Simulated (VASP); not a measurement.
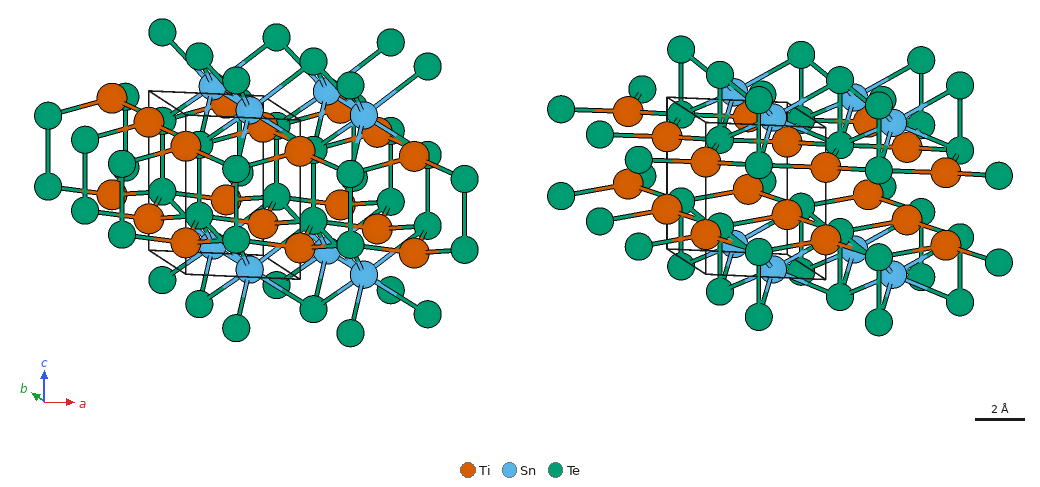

Two geometries of a crystal of Ti$_{2}$SnTe$_{2}$ (a generated structure, set up in P-6m2), drawn at one scale. One is the start of a relaxation, the other its converged end. A ball-and-stick model of the cell of the calculation, repeated 2 × 2 × 1 with one cell outlined, seen slightly off an axis.

Theory: VASP 6.6.1, Kohn-Sham DFT of a periodic cell, PBE, VASP PAW PBE potentials, recommended. Set-up: plane-wave cutoff 520 eV; k-point mesh 3 × 3 × 2; occupations gaussian; smearing width 0.15 eV; no spin polarisation.

**Which geometry has the lower energy?**

The left one is the relaxed one. The run lets cell and atoms move. Over 12 geometry steps the energy falls by 352 meV per atom. Largest force component: 3.1 eV/Å at the start, 0.047 eV/Å at the end. The pressure goes from −1.30 to 0.14 GPa. The largest moves relative to the cell, 0.43 Å, are those of Ti atoms. Largest moves by element: Ti 0.43 Å, Te 0.43 Å. Sn stays in place. The drawn cell changes as follows: a = b 5.046 → 4.801 Å (−4.9 %), c 6.407 → 6.723 Å (+4.9 %); the volume changes by −5.0 %. Among the contacts that change: Ti–Ti 3.060 → 4.077 Å, Te–Te 2.744 → 3.733 Å, Ti–Ti 3.347 → 2.645 Å, Te–Te 3.663 → 2.989 Å. New bonds form, among them: Ti–Ti (3.35 → 2.65 Å). Bonds break, among them: Te–Te (2.74 → 3.73 Å). Bond angles that change, for instance: Ti–Te–Sn 160.7° → 134.9°, Sn–Te–Sn 103.2° → 91.8°, Te–Sn–Te 103.2° → 91.8°. The space group stays P-6m2 (No. 187). It ran on 1 thread of Intel(R) Xeon(R) 6975P-C (Granite Rapids) (shared host).

Time and hardware: the PBE cell relaxation behind this (5 atoms in its input) took 4.1 min of wall time on one MPI rank of Intel Xeon 6975P-C (Granite Rapids). Launch command: `mpirun -np 1 vasp_std > vasp.out`. The machine was shared with other jobs, which can slow a run.
